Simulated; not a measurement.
HfBr

Input file:

```
crystal:
  lattice:
    - [0.0, 2.787914475, 2.787914475]
    - [2.787914475, 0.0, 2.787914475]
    - [2.787914475, 2.787914475, 0.0]
  atoms:
    - { symbol: Hf, position: [0.0, 0.0, 0.0] }
    - { symbol: Br, position: [0.5, 0.5, 0.5] }
basis:
  ecutwfc: 420
kpoints:
  mp_grid: { grid: [18, 18, 18] }
hamiltonian:
  xc: pbe
scf:
  occupations: { method: gaussian, width: 0.1 }
output:
  forces: true
  stress: true
  eigenvalues: true
  write_density: true
  write_potential: true
  elf: true
  volumetric_format: npy
relax:
  adjacent_minimum: "off"
  f_tol: 0.01
  max_steps: 80
  cell: { stress_tol: 0.05 }
```

Run with:

```sh
dft run input.yaml --threads 1 --pin off --max-ram 2560MiB --backend cpu --events-out ev --progress --plain --runs-dir out
```

Below, planes, directions and counts refer to the conventional cell (a = 5.59 Å, b = 5.59 Å, c = 5.59 Å, α = 90.00°, β = 90.00°, γ = 90.00°).

The fields are those of the run's last geometry, not of the input's.

Space group Fm-3m; a structure generated by program, which may or may not match a known phase; computed without spin polarisation.

Computed with DFT PBE, scalar-relativistic, plane waves, PAW.

In a PAW calculation such maps are meaningful between the atoms, not at the nuclei.

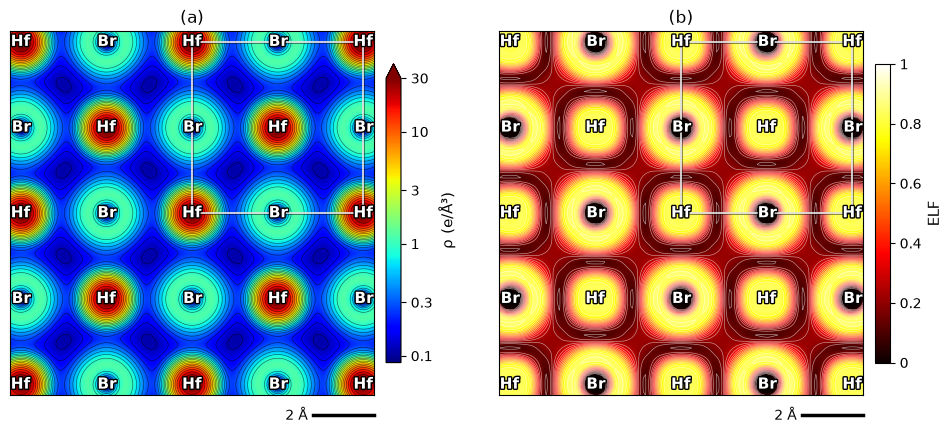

Figure 1. (a) valence electron density; (b) electron localisation function on the (010) plane of the conventional cell.

Q: Describe what can be read from this map.

A:
- The plane passes through Hf and Br nuclei.
- Hf–Br (2.79 Å): ρ at the midpoint is about 0.27 e/Å³; the ELF is about 0.20 at the midpoint: no shared electron pair shows on this line.
- Between the atoms the lowest density in this plane is 0.11 e/Å³.
- The features right at Hf lie inside the PAW spheres, where the map follows smoothed inner orbitals and isn't to be read closely.

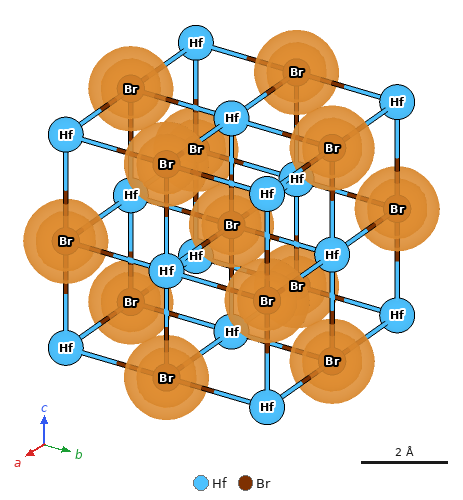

Figure 2. Isosurface of the electron localisation function at 0.8 (orange), seen at an oblique angle. Core shells and regions of very low density are left out. Sticks mark near contacts.

Q: Where are the electrons localised?

A: The ELF exceeds this value in four regions wrapped around Br (the valence shell of each), counted in one cell of 8 atoms. Regions shared between cells count once.

Q: Does the calculation make it a metal, or give it a gap?

A: It is metallic or semimetallic at this level of theory: no gap opens.

Time and hardware: the PBE cell relaxation behind this (2 atoms in its input) needed 46 s of wall time on one thread of Arm Neoverse V2, with a peak memory of 0.46 GiB. The host was shared, so the time is rough. The program was a development build.
